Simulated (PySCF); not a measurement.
**C6H9NO: runs on many settings**

Aim: see how C6H9NO (`CN(C)c1ccco1`) answers to the choice of functional, basis, grid and SCF options, and what happens with inputs that are wrong on purpose.

Programs: PySCF 2.14.0, with density-fitted response routines of our own. Each step states its level of theory. These are calculated values for one molecule in the gas phase, unless marked as measured. Atoms are numbered from 0 throughout.

### 1 Starting geometry

17 atoms, charge 0, multiplicity 1; geometry from: GFN2-xTB.

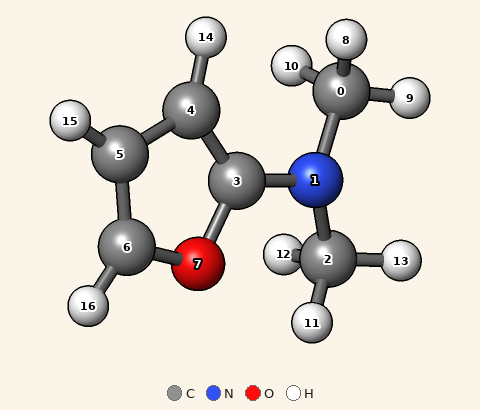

The starting geometry (carbon grey, nitrogen blue, oxygen red, hydrogen white), atoms numbered.

### 2 Shielding tensors: revPBE/IGLO-II

Job settings and geometry (Å):

```
{"job": {"kind": "nmr", "xc": "revPBE", "basis": "IGLO-II", "pop": false, "scf": {"conv": 1e-11, "aux": "def2-universal-jkfit"}}, "charge": 0, "multiplicity": 1}
C     -1.636021    -1.179111     0.005004
N     -0.978114    -0.014742     0.550531
C     -1.684500     1.231724     0.351381
C      0.396919     0.018996     0.441115
C      1.311695    -0.975853     0.218176
C      2.585773    -0.358575     0.315854
C      2.360382     0.949455     0.584886
O      1.024550     1.192541     0.660890
H     -1.179225    -2.076969     0.415474
H     -2.683430    -1.154603     0.302713
H     -1.581094    -1.222254    -1.090801
H     -1.153691     2.028613     0.865849
H     -1.776027     1.494015    -0.710744
H     -2.683175     1.138264     0.777382
H      1.119839    -2.008174     0.014825
H      3.537138    -0.836021     0.196642
H      3.011983     1.784723     0.740374
```

Level: GIAO revPBE/IGLO-II NMR shielding, non-relativistic, gas phase.

Started as:

```sh
$ OMP_NUM_THREADS=1 python probes_run.py task.json out
```

This one command runs all jobs of the session in turn.

Output:

```text
final grid: 137800 points
cycle   1  E = -363.8696135731  dE =  1.164e+00  |g| = 6.827e-01  |ddm| = 3.379e+00
cycle   2  E = -363.7086367074  dE =  1.610e-01  |g| = 1.095e+00  |ddm| = 1.385e+00
cycle   3  E = -363.9672731237  dE = -2.586e-01  |g| = 1.981e-01  |ddm| = 9.120e-01
cycle   4  E = -363.9742566600  dE = -6.984e-03  |g| = 9.514e-02  |ddm| = 2.378e-01
cycle   5  E = -363.9761996469  dE = -1.943e-03  |g| = 3.212e-02  |ddm| = 9.592e-02
cycle   6  E = -363.9764265301  dE = -2.269e-04  |g| = 1.009e-02  |ddm| = 3.070e-02
cycle   7  E = -363.9764474410  dE = -2.091e-05  |g| = 4.495e-03  |ddm| = 1.016e-02
cycle   8  E = -363.9764518682  dE = -4.427e-06  |g| = 8.818e-04  |ddm| = 3.688e-03
cycle   9  E = -363.9764519776  dE = -1.094e-07  |g| = 5.032e-04  |ddm| = 9.510e-04
cycle  10  E = -363.9764520334  dE = -5.581e-08  |g| = 7.793e-05  |ddm| = 3.955e-04
cycle  11  E = -363.9764520348  dE = -1.357e-09  |g| = 2.410e-05  |ddm| = 1.040e-04
cycle  12  E = -363.9764520349  dE = -1.178e-10  |g| = 9.058e-06  |ddm| = 2.392e-05
cycle  13  E = -363.9764520349  dE = -1.955e-11  |g| = 3.095e-06  |ddm| = 9.016e-06
cycle  14  E = -363.9764520349  dE = -1.364e-12  |g| = 5.852e-07  |ddm| = 2.853e-06
converged SCF energy = -363.9764520349

GIAO shielding tensors (ppm)
atom      isotropic    diamagn.    paramagn.     s11        s22        s33       span
  0 C      143.972     245.231    -101.260    119.715    128.133    184.068     64.353
  1 N      189.042     319.300    -130.258    138.497    181.684    246.945    108.448
  2 C      145.294     244.395     -99.101    122.563    129.931    183.386     60.824
  3 C       27.317     257.310    -229.994    -29.515     32.785     78.680    108.195
  4 C      100.857     256.619    -155.762     44.811     94.148    163.613    118.802
  5 C       71.789     255.132    -183.343    -12.007     70.889    156.486    168.493
  6 C       54.280     254.890    -200.610    -10.905     71.039    102.705    113.610
  7 O       64.112     397.856    -333.744    -49.448     15.920    225.865    275.313
  8 H       29.051      31.464      -2.412     24.588     27.777     34.789     10.201
  9 H       29.561      30.668      -1.107     25.178     28.014     35.491     10.313
 10 H       29.597      31.195      -1.598     26.539     27.013     35.238      8.699
 11 H       28.199      30.697      -2.497     22.605     28.346     33.646     11.041
 12 H       29.569      30.673      -1.104     26.235     26.669     35.805      9.570
 13 H       29.629      30.359      -0.730     25.460     27.718     35.709     10.249
 14 H       27.027      33.804      -6.777     23.601     27.492     29.988      6.388
 15 H       25.905      30.352      -4.448     24.596     26.297     26.822      2.226
 16 H       25.342      30.255      -4.913     22.670     26.069     27.287      4.617
```

It took 38 s on 1 thread of Arm Neoverse V2, shared host; peak memory 0.68 GiB.

The references, computed at this level on geometries of the same kind, shield at (ppm): ¹H TMS 32.16, ¹³C TMS 185.0, ¹⁵N NH3 265.2, ¹⁷O H2O 334.4. Their shielding less the atom's gives the shift. The references are single molecules in the gas phase, so shifts against H2O, NH3, PH3, H3PO4 or CFCl3 are not on the usual liquid scales and can be off by tens of ppm. Atoms listed in one row are averaged.

| atoms | environment | σ (ppm) | δ (ppm) |
| --- | --- | --- | --- |
| C3 | aromatic carbon bearing nitrogen | 27.3 | 157.7 |
| C6 | aromatic CH next to the ring oxygen | 54.3 | 130.8 |
| C5 | aromatic CH | 71.8 | 113.3 |
| C4 | aromatic CH | 100.9 | 84.2 |
| C0, C2 | methyl carbon bonded to N | 144.6 | 40.4 |
| H16 | hydrogen on an aromatic CH next to the ring oxygen | 25.34 | 6.82 |
| H15 | hydrogen on an aromatic CH | 25.90 | 6.26 |
| H14 | hydrogen on an aromatic CH | 27.03 | 5.13 |
| H8, H9, H10, H11, H12, H13 | hydrogen on a methyl carbon bonded to N | 29.27 | 2.89 |
| N1 | aniline-type nitrogen | 189.0 | 76.2 |
| O7 | aromatic ring oxygen | 64.1 | 270.2 |

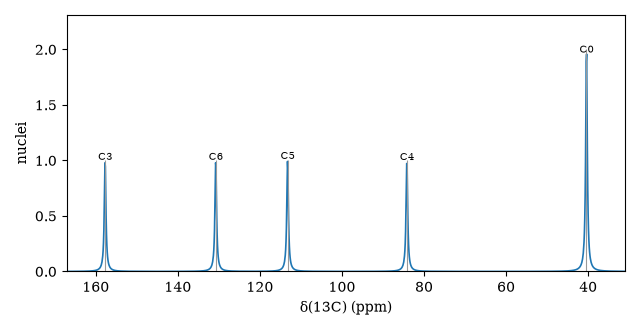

¹³C lines at the computed shifts, without couplings. Lines are broadened to a width of 0.47 ppm (Lorentzian).

Ring of atoms C3, C4, C5, C6, O7: NICS(0) -11.6, NICS(1) -8.1, NICS(1)zz -21.5 ppm (means of both faces).

### 3 NMR shieldings: HCTH407/pcX-1

Same as in step 2 but for these lines:

```diff
@@ -1,2 +1,2 @@
-{"job": {"kind": "nmr", "xc": "revPBE", "basis": "IGLO-II", "pop": false, "scf": {"conv": 1e-11, "aux": "def2-universal-jkfit"}}, "charge": 0, "multiplicity": 1}
+{"job": {"kind": "nmr", "xc": "HCTH407", "basis": "pcX-1", "pop": false, "scf": {"conv": 0.001, "max_cycle": 93}}, "charge": 0, "multiplicity": 1}
 C     -1.636021    -1.179111     0.005004
```

Level: HCTH407/pcX-1.

Output:

```text
KeyError: 'Element h (Z=1) not found in basis pcX-1 version 1'
```

Run time: 0.02 s. Hardware: 1 thread of Arm Neoverse V2, shared host.

**What went wrong.** The basis pcX-1 has no functions for an element of the molecule, so the input was refused before any integral. Cure: choose a basis that covers all elements.

### 4 J couplings: BLYP/pcSseg-0

Same as in step 3 but for these lines:

```diff
@@ -1,2 +1,2 @@
-{"job": {"kind": "nmr", "xc": "HCTH407", "basis": "pcX-1", "pop": false, "scf": {"conv": 0.001, "max_cycle": 93}}, "charge": 0, "multiplicity": 1}
+{"job": {"kind": "j", "xc": "BLYP", "basis": "pcSseg-0", "scf": {"level_shift": 0.9, "max_cycle": 60}}, "charge": 0, "multiplicity": 1}
 C     -1.636021    -1.179111     0.005004
```

Level: BLYP/pcSseg-0 indirect spin-spin coupling, non-relativistic, gas phase.

Output:

```text
final grid: 137800 points
cycle   1  E = -362.8765029987  dE =  1.207e+00  |g| = 7.586e-01  |ddm| = 4.066e+00
cycle   2  E = -363.0130875993  dE = -1.366e-01  |g| = 3.426e-01  |ddm| = 8.913e-01
cycle   3  E = -363.0374009713  dE = -2.431e-02  |g| = 1.177e-01  |ddm| = 3.346e-01
cycle   4  E = -363.0416068099  dE = -4.206e-03  |g| = 5.893e-02  |ddm| = 1.642e-01
cycle   5  E = -363.0427898316  dE = -1.183e-03  |g| = 2.777e-02  |ddm| = 8.452e-02
cycle   6  E = -363.0431695879  dE = -3.798e-04  |g| = 1.682e-02  |ddm| = 4.982e-02
cycle   7  E = -363.0433317419  dE = -1.622e-04  |g| = 1.105e-02  |ddm| = 3.239e-02
cycle   8  E = -363.0434077340  dE = -7.599e-05  |g| = 8.068e-03  |ddm| = 2.188e-02
cycle   9  E = -363.0434480831  dE = -4.035e-05  |g| = 6.058e-03  |ddm| = 1.551e-02
cycle  10  E = -363.0434706832  dE = -2.260e-05  |g| = 4.651e-03  |ddm| = 1.140e-02
cycle  11  E = -363.0434836492  dE = -1.297e-05  |g| = 3.591e-03  |ddm| = 8.547e-03
cycle  12  E = -363.0434911416  dE = -7.492e-06  |g| = 2.909e-03  |ddm| = 6.456e-03
cycle  13  E = -363.0434957400  dE = -4.598e-06  |g| = 2.310e-03  |ddm| = 4.963e-03
cycle  14  E = -363.0434985273  dE = -2.787e-06  |g| = 1.827e-03  |ddm| = 3.857e-03
cycle  15  E = -363.0435002370  dE = -1.710e-06  |g| = 1.441e-03  |ddm| = 3.013e-03
cycle  16  E = -363.0435012900  dE = -1.053e-06  |g| = 1.149e-03  |ddm| = 2.354e-03
cycle  17  E = -363.0435019463  dE = -6.564e-07  |g| = 9.138e-04  |ddm| = 1.845e-03
cycle  18  E = -363.0435023548  dE = -4.084e-07  |g| = 7.304e-04  |ddm| = 1.457e-03
cycle  19  E = -363.0435026119  dE = -2.571e-07  |g| = 5.802e-04  |ddm| = 1.152e-03
cycle  20  E = -363.0435027735  dE = -1.616e-07  |g| = 4.634e-04  |ddm| = 9.164e-04
cycle  21  E = -363.0435028748  dE = -1.013e-07  |g| = 3.732e-04  |ddm| = 7.281e-04
cycle  22  E = -363.0435029396  dE = -6.481e-08  |g| = 3.000e-04  |ddm| = 5.806e-04
cycle  23  E = -363.0435029815  dE = -4.187e-08  |g| = 2.389e-04  |ddm| = 4.645e-04
cycle  24  E = -363.0435030081  dE = -2.661e-08  |g| = 1.877e-04  |ddm| = 3.720e-04
cycle  25  E = -363.0435030247  dE = -1.663e-08  |g| = 1.520e-04  |ddm| = 2.986e-04
cycle  26  E = -363.0435030356  dE = -1.089e-08  |g| = 1.208e-04  |ddm| = 2.402e-04
cycle  27  E = -363.0435030424  dE = -6.822e-09  |g| = 1.002e-04  |ddm| = 1.933e-04
cycle  28  E = -363.0435030469  dE = -4.521e-09  |g| = 7.945e-05  |ddm| = 1.549e-04
cycle  29  E = -363.0435030499  dE = -2.942e-09  |g| = 6.299e-05  |ddm| = 1.253e-04
cycle  30  E = -363.0435030517  dE = -1.868e-09  |g| = 5.063e-05  |ddm| = 1.017e-04
cycle  31  E = -363.0435030529  dE = -1.200e-09  |g| = 4.133e-05  |ddm| = 8.185e-05
cycle  32  E = -363.0435030537  dE = -7.817e-10  |g| = 3.383e-05  |ddm| = 6.633e-05
cycle  33  E = -363.0435030542  dE = -5.215e-10  |g| = 2.697e-05  |ddm| = 5.356e-05
level shift removed, Fock matrix diagonalised once more
converged SCF energy = -363.0435030542

Indirect spin-spin couplings (Hz)
  i      j    bonds     total        FC       PSO       DSO        SD
  0 C    1 N    1    -22.278   -21.877     0.205    -0.112    -0.495
  0 C    2 C    2      0.092     0.387    -0.276    -0.019         -
  0 C    3 C    2      5.448     5.547    -0.133     0.034         -
  0 C    4 C    3      3.601     3.700    -0.131     0.032         -
  0 C    5 C    4      0.226     0.269     0.012    -0.055         -
  0 C    6 C    4      0.163     0.237     0.004    -0.078         -
  0 C    7 O    3     -1.706    -1.814     0.065     0.043         -
  0 C    8 H    1    148.376   146.516     0.963     0.897         -
  0 C    9 H    1    149.050   147.177     1.000     0.873         -
  0 C   10 H    1    143.117   141.249     0.978     0.891         -
  0 C   11 H    3      9.827    10.180     0.158    -0.511         -
  0 C   12 H    3      1.584     1.645    -0.021    -0.040         -
  0 C   13 H    3      1.996     2.015    -0.030     0.011         -
  0 C   14 H    4      0.832     0.707    -0.096     0.221         -
  0 C   16 H    5      0.311     0.513     0.119    -0.320         -
  1 N    2 C    1    -21.296   -20.783     0.118    -0.114    -0.517
  1 N    3 C    1    -39.728   -41.886     2.182    -0.162     0.139
  1 N    4 C    2     -6.337    -6.526     0.587    -0.000    -0.398
  1 N    5 C    3     -0.544    -0.710     0.034     0.030     0.103
  1 N    6 C    3     -3.615    -3.768     0.382     0.037    -0.266
  1 N    7 O    2      9.278     9.708    -0.710     0.009     0.270
  1 N    8 H    2      0.461     0.626    -0.147    -0.010    -0.009
  1 N    9 H    2      0.005     0.183    -0.159    -0.007    -0.012
  1 N   10 H    2      1.503     1.658    -0.186     0.023     0.009
  1 N   11 H    2      0.957     1.134    -0.152    -0.020    -0.004
  1 N   12 H    2      1.426     1.567    -0.174     0.018     0.016
  1 N   13 H    2     -0.600    -0.410    -0.167    -0.009    -0.015
  1 N   14 H    3      0.454     0.322     0.095     0.012     0.026
  1 N   16 H    4      0.453     0.245     0.032     0.152     0.023
  2 C    3 C    2     -1.141    -0.957    -0.208     0.024         -
  2 C    4 C    3      1.993     2.032     0.041    -0.080         -
  2 C    5 C    4      0.336     0.413    -0.004    -0.073         -
  2 C    6 C    4      0.392     0.464    -0.002    -0.070         -
  2 C    7 O    3     -6.261    -6.456     0.227    -0.031         -
  2 C    8 H    3      8.864     9.221     0.146    -0.503         -
  2 C    9 H    3      2.959     2.942    -0.056     0.073         -
  2 C   10 H    3      0.525     0.626    -0.005    -0.096         -
  2 C   11 H    1    152.017   150.227     0.860     0.930         -
  2 C   12 H    1    141.858   139.944     1.007     0.907         -
  2 C   13 H    1    148.728   146.819     1.025     0.883         -
  2 C   14 H    4     -0.512    -0.314     0.125    -0.323         -
  2 C   15 H    5      0.414     0.606     0.113    -0.305         -
  2 C   16 H    5     -0.253    -0.095     0.071    -0.228         -
  3 C    4 C    1    159.627   165.794    -6.522     0.356         -
  3 C    5 C    2      5.547     5.573    -0.080     0.054         -
  3 C    6 C    2     13.239    13.303    -0.089     0.026         -
  3 C    7 O    1     26.741    20.196     6.753    -0.207         -
  3 C    8 H    3      1.752     1.786    -0.262     0.229         -
  3 C    9 H    3     11.296    11.591     0.098    -0.393         -
  3 C   10 H    3      0.814     0.830    -0.119     0.103         -
  3 C   11 H    3      2.254     2.410    -0.346     0.190         -
  3 C   12 H    3      0.081     0.142    -0.074     0.013         -
  3 C   13 H    3      6.636     6.937     0.096    -0.397         -
  3 C   14 H    2      4.684     5.799    -0.931    -0.183         -
  3 C   15 H    3      7.060     7.484     0.049    -0.473         -
  3 C   16 H    3      8.252     8.730     0.106    -0.583         -
  4 C    5 C    1    118.976   123.107    -4.403     0.271         -
  4 C    6 C    2     -0.447    -0.711     0.246     0.018         -
  4 C    7 O    2     -1.330    -2.518     1.191    -0.002         -
  4 C    8 H    4      0.909     0.755    -0.199     0.353         -
  4 C    9 H    4      0.195     0.440     0.043    -0.289         -
  4 C   10 H    4      0.631     0.639    -0.110     0.101         -
  4 C   11 H    4     -0.230    -0.006     0.085    -0.309         -
  4 C   12 H    4      0.575     0.715     0.069    -0.209         -
  4 C   13 H    4      0.240     0.446     0.143    -0.348         -
  4 C   14 H    1    187.889   185.451     1.311     1.127         -
  4 C   15 H    2      0.479     1.360    -0.545    -0.336         -
  4 C   16 H    3      4.243     4.736     0.091    -0.583         -
  5 C    6 C    1    149.140   156.522    -7.650     0.268         -
  5 C    7 O    2      0.809    -0.760     1.565     0.003         -
  5 C    9 H    5     -0.164     0.031     0.108    -0.303         -
  5 C   10 H    5     -0.415    -0.305     0.047    -0.157         -
  5 C   11 H    5     -0.217    -0.007     0.051    -0.260         -
  5 C   12 H    5     -0.689    -0.513     0.045    -0.220         -
  5 C   13 H    5      0.200     0.423     0.094    -0.317         -
  5 C   14 H    2     -0.227     0.658    -0.558    -0.328         -
  5 C   15 H    1    189.349   187.408     0.945     0.996         -
  5 C   16 H    2      6.982     8.260    -0.769    -0.509         -
  6 C    7 O    1     33.400    28.269     5.298    -0.167         -
  6 C   12 H    5      0.521     0.704     0.033    -0.217         -
  6 C   13 H    5     -0.216     0.030     0.094    -0.340         -
  6 C   14 H    3      7.080     7.471     0.167    -0.558         -
  6 C   15 H    2      5.182     6.633    -1.062    -0.389         -
  6 C   16 H    1    221.263   219.626     0.513     1.124         -
  7 O    8 H    4      0.201     0.002     0.044     0.155         -
  7 O    9 H    4     -1.092    -1.254    -0.018     0.181         -
  7 O   10 H    4     -0.188    -0.294    -0.010     0.117         -
  7 O   11 H    4     -0.257    -0.026     0.089    -0.320         -
  7 O   13 H    4     -0.751    -0.899     0.011     0.137         -
  7 O   14 H    3     -2.101    -2.613     0.204     0.308         -
  7 O   15 H    3     -2.429    -3.008     0.267     0.313         -
  7 O   16 H    2    -21.904   -22.575     0.557     0.114         -
  8 H    9 H    2    -12.251   -11.023     0.892    -2.119         -
  8 H   10 H    2    -10.423    -9.293     0.899    -2.028         -
  8 H   12 H    4     -1.534    -0.467     0.699    -1.767         -
  8 H   13 H    4     -0.412     0.462     0.541    -1.415         -
  8 H   14 H    5      1.214    -0.182    -1.089     2.486         -
  8 H   15 H    6     -0.315     0.014     0.267    -0.595         -
  8 H   16 H    6     -0.741    -0.036     0.439    -1.144         -
  9 H   10 H    2    -10.337    -9.155     0.924    -2.107         -
  9 H   11 H    4     -0.398     0.552     0.610    -1.560         -
  9 H   13 H    4      0.757    -0.173    -0.834     1.764         -
  9 H   14 H    5     -0.382     0.176     0.365    -0.922         -
  9 H   15 H    6     -0.640    -0.009     0.456    -1.088         -
  9 H   16 H    6     -0.568     0.136     0.462    -1.165         -
 10 H   11 H    4     -1.403    -0.380     0.665    -1.688         -
 10 H   12 H    4      0.614     0.237    -0.467     0.844         -
 10 H   13 H    4     -0.211     0.352     0.307    -0.871         -
 10 H   14 H    5      0.182    -0.157    -0.346     0.686         -
 10 H   15 H    6     -0.399     0.023     0.302    -0.724         -
 10 H   16 H    6     -0.756    -0.120     0.393    -1.029         -
 11 H   12 H    2    -10.997    -9.937     0.872    -1.931         -
 11 H   13 H    2    -12.176   -10.993     0.887    -2.070         -
 11 H   14 H    5     -0.886    -0.040     0.550    -1.396         -
 11 H   15 H    6     -0.667     0.040     0.432    -1.138         -
 11 H   16 H    6     -0.349    -0.042     0.086    -0.393         -
 12 H   13 H    2     -9.784    -8.630     0.939    -2.094         -
 12 H   14 H    5     -0.804    -0.250     0.348    -0.903         -
 12 H   15 H    6     -0.540     0.052     0.379    -0.971         -
 12 H   16 H    6     -0.732    -0.224     0.261    -0.768         -
 13 H   14 H    5     -0.611     0.064     0.489    -1.165         -
 13 H   15 H    6     -0.545     0.141     0.466    -1.152         -
 13 H   16 H    6     -0.706    -0.031     0.414    -1.088         -
 14 H   15 H    3      2.423     2.985     0.249    -0.811         -
 14 H   16 H    4     -0.940     0.437     0.828    -2.206         -
 15 H   16 H    3      1.083     1.929     0.328    -1.174         -
```

It took 26 s on 1 thread of Arm Neoverse V2, shared host.

Despite a large level shift, the SCF converged in 33 cycles.

This basis has no tight s functions, so the Fermi-contact terms are rough.

Beyond four bonds or across contacts, the largest of 1 Hz or more: H8–H14 1.2 Hz.

A choice of the couplings up to four bonds, sorted by the number of bonds, with means over like pairs; isotopes 13C, 1H, 15N, 17O:

| pair | bonds | J (Hz) | Fermi contact (Hz) | dihedral (°) |
| --- | --- | --- | --- | --- |
| C6–H16 | 1 | 221.3 | 219.6 | – |
| C5–H15 | 1 | 189.3 | 187.4 | – |
| C4–H14 | 1 | 187.9 | 185.5 | – |
| C3–C4 | 1 | 159.6 | 165.8 | – |
| C5–C6 | 1 | 149.1 | 156.5 | – |
| C0–H8 | 1 | 147.2 | 145.3 | – |
| C4–C5 | 1 | 119.0 | 123.1 | – |
| N1–C3 | 1 | -39.7 | -41.9 | – |
| C6–O7 | 1 | 33.4 | 28.3 | – |
| O7–H16 | 2 | -21.9 | -22.6 | – |
| C3–C6 | 2 | 13.2 | 13.3 | – |
| H8–H9 | 2 | -11.0 | -9.8 | – |
| N1–O7 | 2 | 9.3 | 9.7 | – |
| C5–H16 | 2 | 7.0 | 8.3 | – |
| N1–C4 | 2 | -6.3 | -6.5 | – |
| C3–C5 | 2 | 5.5 | 5.6 | – |
| C6–H15 | 2 | 5.2 | 6.6 | – |
| C3–H14 | 2 | 4.7 | 5.8 | – |
| C3–H16 | 3 | 8.3 | 8.7 | -180 |
| C6–H14 | 3 | 7.1 | 7.5 | -180 |
| C3–H15 | 3 | 7.1 | 7.5 | -180 |
| C0–H11 | 3 | 4.3 | 4.4 | – |
| C4–H16 | 3 | 4.2 | 4.7 | 180 |
| C0–O7 | 3 | -4.0 | -4.1 | – |
| C3–H8 | 3 | 3.8 | 3.9 | – |
| N1–C6 | 3 | -3.6 | -3.8 | 176 |
| C0–C4 | 3 | 2.8 | 2.9 | – |

Means hide unlike values in this fixed geometry: C0–H11 from 0.5 to 9.8 Hz; C0–O7 from -6.3 to -1.7 Hz; C3–H8 from 0.1 to 11.3 Hz. They hold only if the pairs exchange fast.

The spin-dipole term was solved for some atoms only; pairs without it lack that part.

The response was solved for the nuclei of C, H, N alone, so couplings that need other nuclei can be missing.

Quadrupole couplings from the field gradients of the same density:

| atom | isotope | eQq/h (MHz) | η |
| --- | --- | --- | --- |
| O7 | 17O | -9.717 | 0.22 |
| N1 | 14N | -6.410 | 0.04 |

Joined with the shifts from before (revPBE/IGLO-II, unscaled), the couplings predict the line list below for 600 MHz.

¹H NMR δ 6.82 (d, J = 1.1 Hz, 1H), 6.26 (dd, J = 2.4, 1.1 Hz, 1H), 5.13 (d, J = 2.4 Hz, 1H), 2.89 (s, 6H).

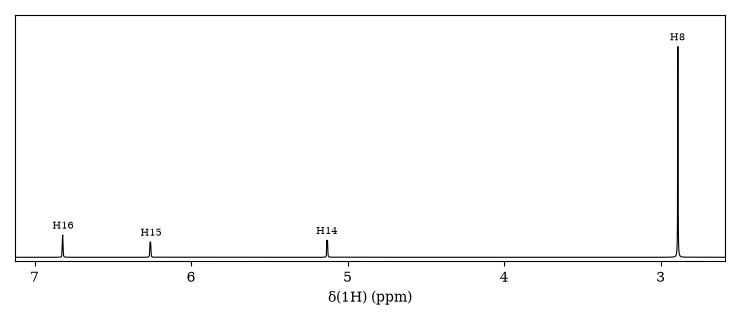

Simulated proton spectrum at 600 MHz, by exact diagonalisation of each spin system; lines 1.2 Hz wide, exchangeable protons uncoupled.

[end of part 1 of 2]
